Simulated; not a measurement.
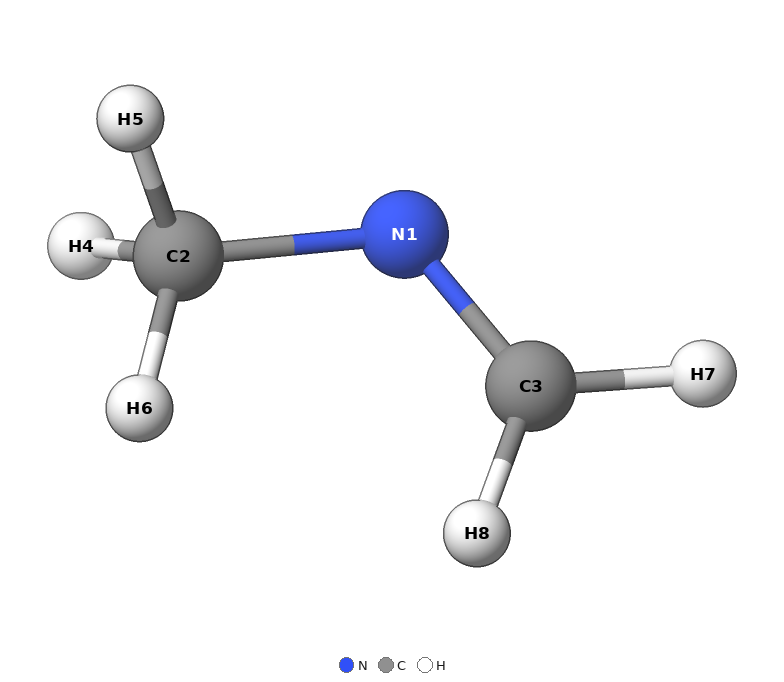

Atoms carry their numbers in the input. The geometry was computed by an optimisation with PBE0-D4/def2-TZVP. No frequency run is at hand to confirm it as a minimum.

Give the bond lengths.

| bond | length (Å) |
| --- | --- |
| N1–C2 | 1.439 |
| N1–C3 | 1.257 |
| C2–H4 | 1.093 |
| C2–H5 | 1.093 |
| C2–H6 | 1.100 |
| C3–H7 | 1.090 |
| C3–H8 | 1.100 |

The PBE0-D4/def2-TZVP relaxation behind this (8 atoms in its input) took 4.9 s of wall time on 4 threads of Arm Neoverse V1. The host was shared, so the time is rough. The program was a development build.
